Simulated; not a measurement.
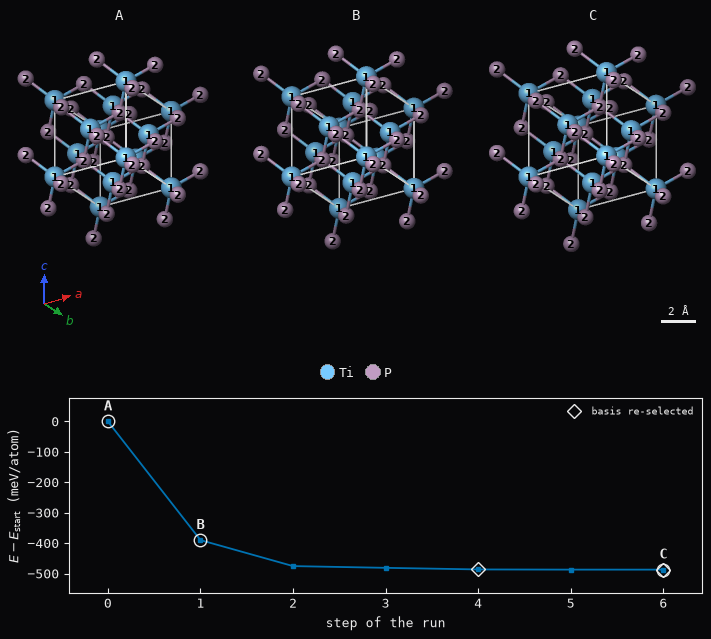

Frames of a relaxation of crystalline TiP (built on the zinc blende_216 type) (coarse preliminary run), marked on the history of the run. The picture is a ball-and-stick view of the conventional cell (4 times the calculation's cell), seen from a free direction. Lengths and directions refer to the drawn axes.

Case: zinc blende type (F-43m, No. 216).

The calculation used DFT PBE, scalar-relativistic, plane waves, PAW. (plane-wave cutoff 420 eV; k-point mesh 6 × 6 × 6; occupations gaussian; smearing width 0.1 eV; no spin polarisation; cell and atoms relaxed; force threshold 0.04 eV/Å; at most 70 steps)

Q: Describe the path.

A: Over 4 accepted moves (6 points after the start) the energy falls by 487 meV per atom. All forces vanish by symmetry, so only the cell relaxes. The pressure goes from 38.55 to 0.06 GPa. The SCF was repeated twice at an unchanged geometry on a basis and grid sized afresh for the cell, which shifted the energy by 5.3 meV per atom at most. The atoms keep their places relative to the cell (all moves are under 0.005 Å). The volume changes by +30.4 %, with a = b = c 5.079 → 5.550 Å (+9.3 %). Some distances before and after: Ti1–P2 2.199 → 2.403 Å. The space group stays F-43m (No. 216). From step 0 to 1: volume +15.3 %, energy −390 meV per atom. From step 1 to 6: volume +13.1 %, energy −96.9 meV per atom.

```json
{"step": "0", "E − E(0), meV/atom": "0.00", "pressure, GPa": "38.55", "volume, Å³/atom": "16.381", "note": ""}
{"step": "1", "E − E(0), meV/atom": "-389.84", "pressure, GPa": "13.58", "volume, Å³/atom": "18.895", "note": ""}
{"step": "2", "E − E(0), meV/atom": "-475.21", "pressure, GPa": "3.03", "volume, Å³/atom": "20.612", "note": ""}
{"step": "3", "E − E(0), meV/atom": "-480.91", "pressure, GPa": "0.36", "volume, Å³/atom": "21.164", "note": ""}
{"step": "4", "E − E(0), meV/atom": "-486.19", "pressure, GPa": "0.90", "volume, Å³/atom": "21.164", "note": "same geometry, new basis"}
{"step": "5", "E − E(0), meV/atom": "-486.77", "pressure, GPa": "0.06", "volume, Å³/atom": "21.364", "note": ""}
{"step": "6", "E − E(0), meV/atom": "-486.78", "pressure, GPa": "0.06", "volume, Å³/atom": "21.364", "note": "same geometry, new basis"}
```

Cost: the PBE cell relaxation behind this (2 atoms in its input) needed 13 s of wall time on one thread of Arm Neoverse N1, with a peak memory of 0.29 GiB. Launch command: `dft run input.yaml --threads 1 --pin off --max-ram 2560MiB --backend cpu --events-out ev --progress --plain --runs-dir out`. The host was shared, so the time is rough. The program was a development build.
